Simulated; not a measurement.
H$_{6}$N$_{2}$Si···H$_{2}$O

The calculation's input:

```
crystal:
  periodic: [false, false, false]
  atoms:
    - { symbol: Si, position_ang: [0.0, 0.0, 0.0] }
    - { symbol: H, position_ang: [0.0, 0.0, 1.81] }
    - { symbol: "N", position_ang: [1.7163, 0.0, -0.6061] }
    - { symbol: H, position_ang: [2.2145, -0.918, -0.7868] }
    - { symbol: H, position_ang: [2.2175, 0.918, -0.7783] }
    - { symbol: H, position_ang: [-0.6877, 1.1914, -0.4862] }
    - { symbol: "N", position_ang: [-0.8572, -1.4851, -0.6061] }
    - { symbol: H, position_ang: [-1.3922, -2.1014, 0.0704] }
    - { symbol: H, position_ang: [-0.8219, -1.7344, -1.6357] }
    - { symbol: O, position_ang: [-1.879, 0.0, 0.6243] }
    - { symbol: H, position_ang: [-2.4241, -0.6297, 0.053] }
    - { symbol: H, position_ang: [-0.9605, 0.0, 1.7351] }
basis:
  gaussian: { orbitals: "6-31G*" }
hamiltonian:
  xc: b3lyp
  dispersion: d4
relax:
  f_tol: 0.15
  max_steps: 25
  restrain:
    - { distance: [0, 9], at: 2.88, k: 30.0 }
    - { distance: [11, 1], at: 1.86, k: 30.0 }
    - { distance: [0, 1], at: 1.46, k: 30.0 }
    - { distance: [11, 9], at: 1.01, k: 30.0 }
output:
  orbitals: {}
```

Command:

```sh
dft run input.yaml --threads 1 --pin off --max-ram 2048MiB --backend cpu --events-out ev --progress --plain --runs-dir out
```

The fields are those of the run's last geometry, not of the input's.

Not at a stationary point (largest force 0.9 eV/Å).

The calculation used RKS B3LYP-D4/6-31G* in the program.

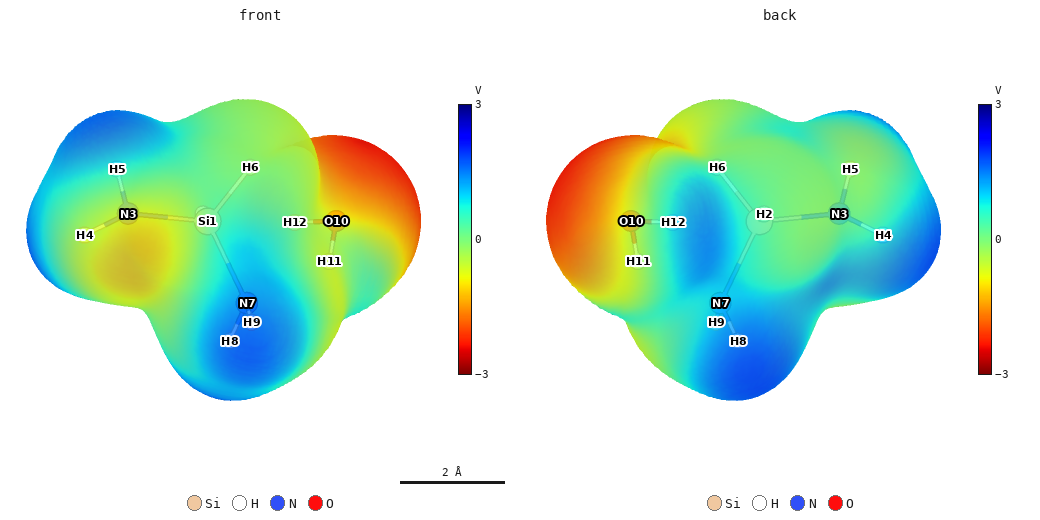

Figure 1. The electrostatic potential painted on the density surface at 0.002 e/bohr³, seen from the front and from behind; red is negative and blue positive.

Which sites attract a positive test charge, and which a negative one?

Answer. A positive charge is drawn to the negative regions and a negative charge to the positive ones. The most negative region (about −2.3 V) lies over O10, the most positive (about +1.9 V) over H8. O10 is the likeliest acceptor of a hydrogen bond.

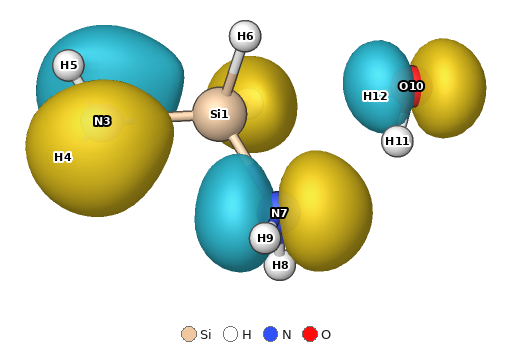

Figure 2. The HOMO at ±0.1 Å⁻³ᐟ² (yellow and cyan are the two phases), seen at a tilt.

Describe this orbital and give its energy.

Answer. Its weight (Hirshfeld) is mainly on N3 (about 45 %), N7 (about 20 %) and O10 (about 10 %); largely a combination of lone pairs on N3, N7 and O10. Its energy is −6.70 eV.

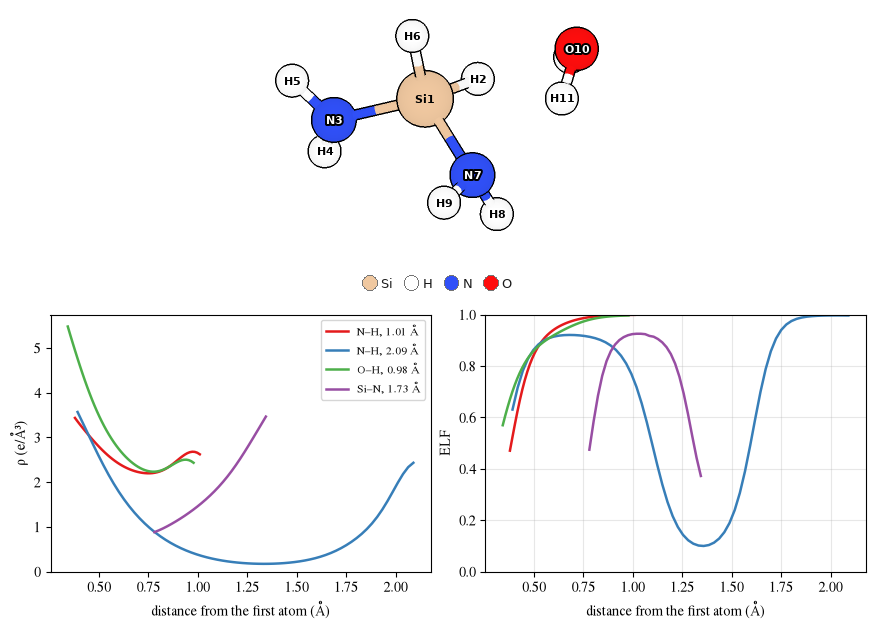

Figure 3. Total electron density and electron localisation function along straight lines between neighbouring atoms. The curves leave out the atomic cores. The structure is drawn too.

What kind of bonding do the profiles show?

Answer. N–H (1.01 Å): ρ is about 2.8 e/Å³ halfway; the ELF climbs to about 1 towards the hydrogen, as it does in any bond to H: an ordinary covalent bond to hydrogen.
N7···H11 (2.09 Å): the density falls to about 0.17 e/Å³ on the way; the ELF dips to about 0.10 between them (a closed-shell contact with the geometry of a hydrogen bond).
O–H (0.98 Å): the density is about 3.6 e/Å³ at the midpoint; the ELF climbs to about 1 towards the hydrogen (a covalent bond by its length).
Si–N (1.73 Å): ρ is about 1.1 e/Å³ halfway; the ELF peaks at about 0.95 between the atoms; a shared but strongly polarised pair.

Time and hardware: the B3LYP-D4/6-31G* relaxation behind this (12 atoms in its input) needed 45 s on one thread of Arm Neoverse V2, with a peak memory of 0.16 GiB. The host was shared, so the time is rough. The program was a development build.
